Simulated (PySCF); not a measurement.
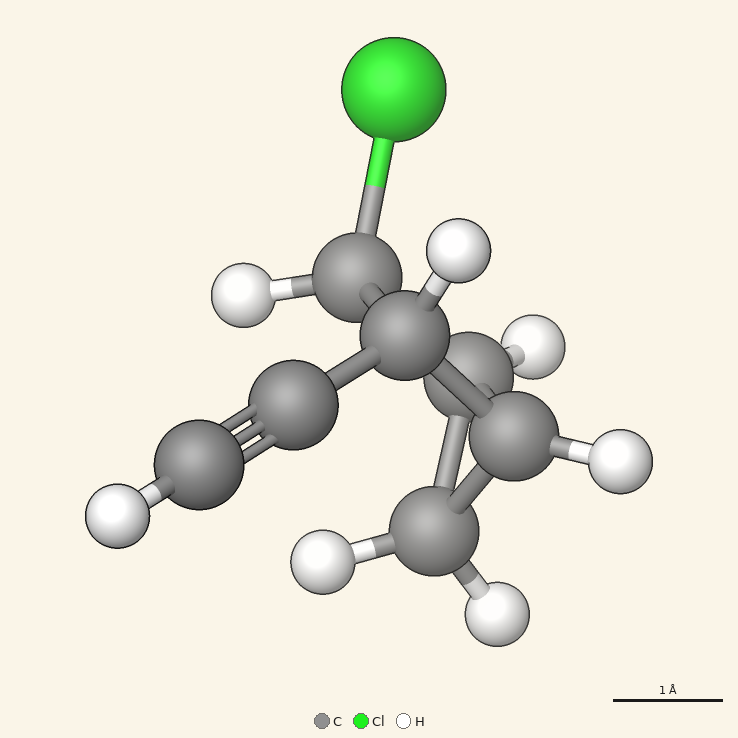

The geometry was computed by an optimisation with GFN2-xTB. No frequency run is at hand to confirm it as a minimum.

What does the picture show?

Formula C7H7Cl. Its SMILES string is `C#C[C@@H]1[C@@H](Cl)[C@@H]2C[C@H]12`. Independent rings (smallest set): 1 of 3 members, 1 of 4 members. Among its groups: alkyne, C–Cl bond. This geometry has C1 symmetry. Coordination, clear cases only: 2 C linear.

The parts below concern this one geometry. Atoms keep their numbers from picture to picture.

Geometry

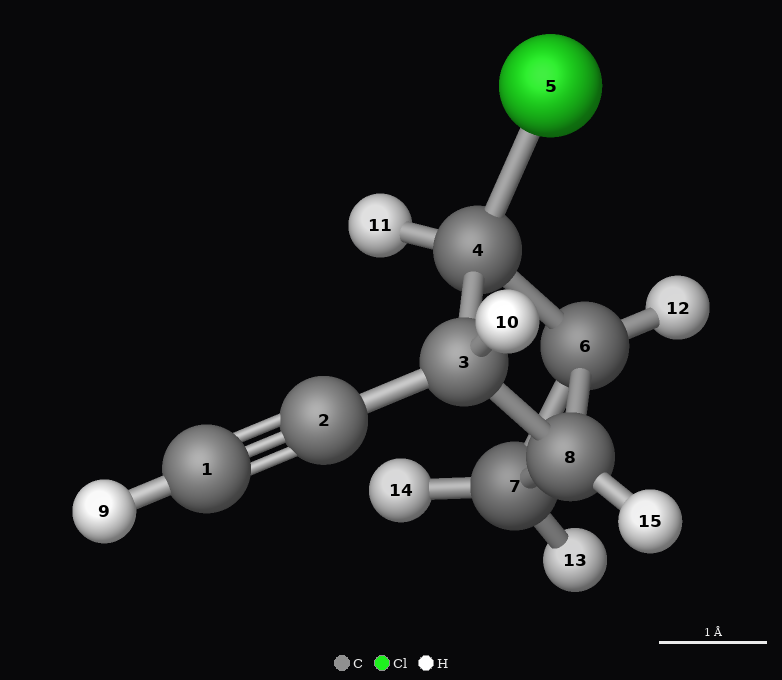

No frequency run is at hand to confirm it as a minimum.

List the bonds and their lengths.

| bond | length (Å) | order |
| --- | --- | --- |
| C1–C2 | 1.197 | triple |
| C1–H9 | 1.049 | single |
| C2–C3 | 1.443 | single |
| C3–C4 | 1.553 | single |
| C3–C8 | 1.535 | single |
| C3–H10 | 1.092 | single |
| C4–Cl5 | 1.774 | single |
| C4–C6 | 1.521 | single |
| C4–H11 | 1.091 | single |
| C6–C7 | 1.498 | single |
| C6–C8 | 1.506 | single |
| C6–H12 | 1.076 | single |
| C7–C8 | 1.496 | single |
| C7–H13 | 1.080 | single |
| C7–H14 | 1.081 | single |
| C8–H15 | 1.077 | single |

Ring current

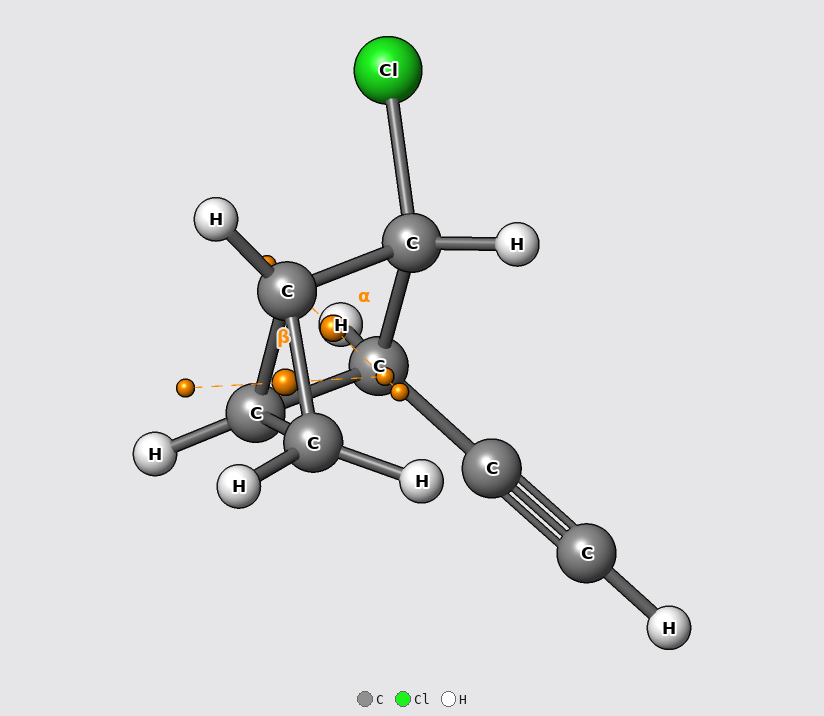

The small points mark where nucleus-independent chemical shifts (NICS) were computed: at the centre of each lettered ring and 1 Å above and below it. No frequency run is at hand to confirm it as a minimum. Method: GIAO PBE0/pcSseg-1 NMR shielding, non-relativistic, gas phase (PySCF 2.14.0).

Give NICS(0), NICS(1) and the out-of-plane component NICS(1)zz for each ring (means of the two sides).

| ring | members | NICS(0) | NICS(1) | NICS(1)zz |
| --- | --- | --- | --- | --- |
| α | C4 | −8.2 | −3.7 | 1.7 |
| β | C3 | −42.2 | −8.2 | −22.8 |

Values in ppm.

Dipole moment

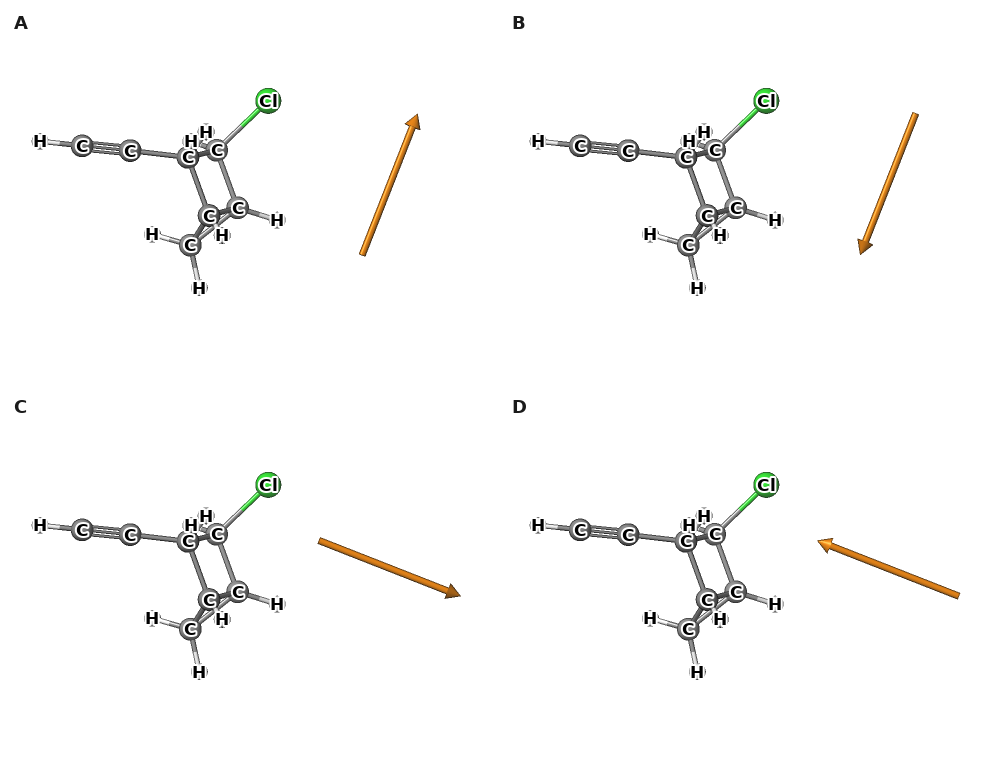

The same molecule four times, each with an arrow. No frequency run is at hand to confirm it as a minimum. Properties computed with PBE0/pcSseg-1, gas phase (PySCF 2.14.0).

Which arrow points along the dipole moment, from the negative to the positive end?

Answer. B. The dipole moment is 1.94 D.

NMR shielding

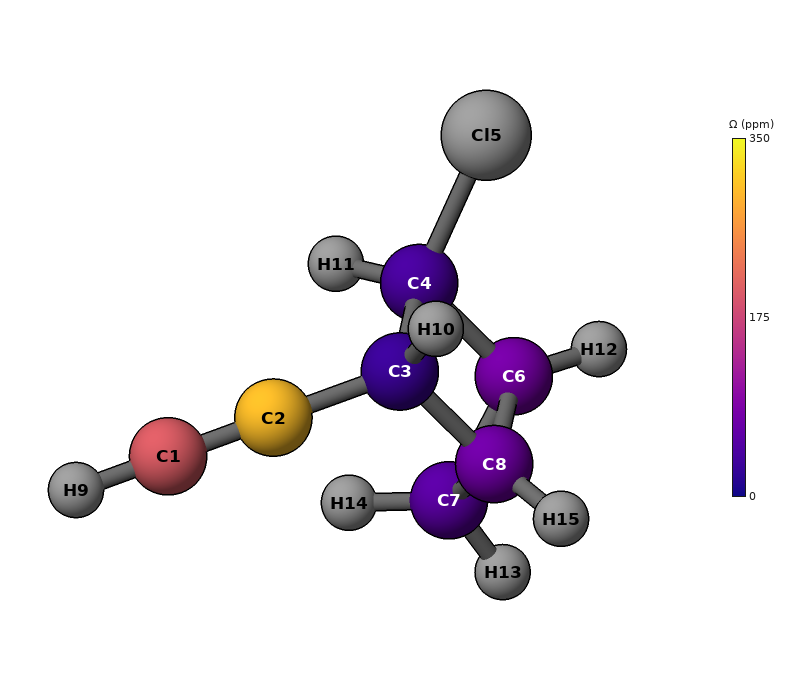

The C atoms are coloured by the span of their shielding tensor. No frequency run is at hand to confirm it as a minimum. Level of theory: GIAO PBE0/pcSseg-1 NMR shielding, non-relativistic, gas phase (PySCF 2.14.0). Principal shieldings σ11 ≤ σ22 ≤ σ33, span Ω = σ33 − σ11, skew κ = 3(σiso − σ22)/Ω.

Which C atom has the most anisotropic shielding?

Answer. C2, with a span of 301 ppm.

Give the shielding tensors of the C atoms.

```tsv
atom	σ11	σ22	σ33	σiso	Ω	κ
C1	36.9	41.4	240.1	106.2	203.2	0.96
C2	−2.7	3.2	298.6	99.7	301.3	0.96
C3	130.3	147.9	162.5	146.9	32.2	−0.10
C4	100.4	117.3	143.2	120.3	42.8	0.21
C6	129.2	145.2	212.3	162.2	83.1	0.61
C7	148.4	161.1	207.0	172.2	58.6	0.56
C8	138.6	148.9	215.5	167.7	76.9	0.73
```

Shieldings and span in ppm.

Cost: the PBE0/pcSseg-1 NMR shielding run behind this (15 atoms in its input) took 21 s (wall time) on one thread (processor not recorded).
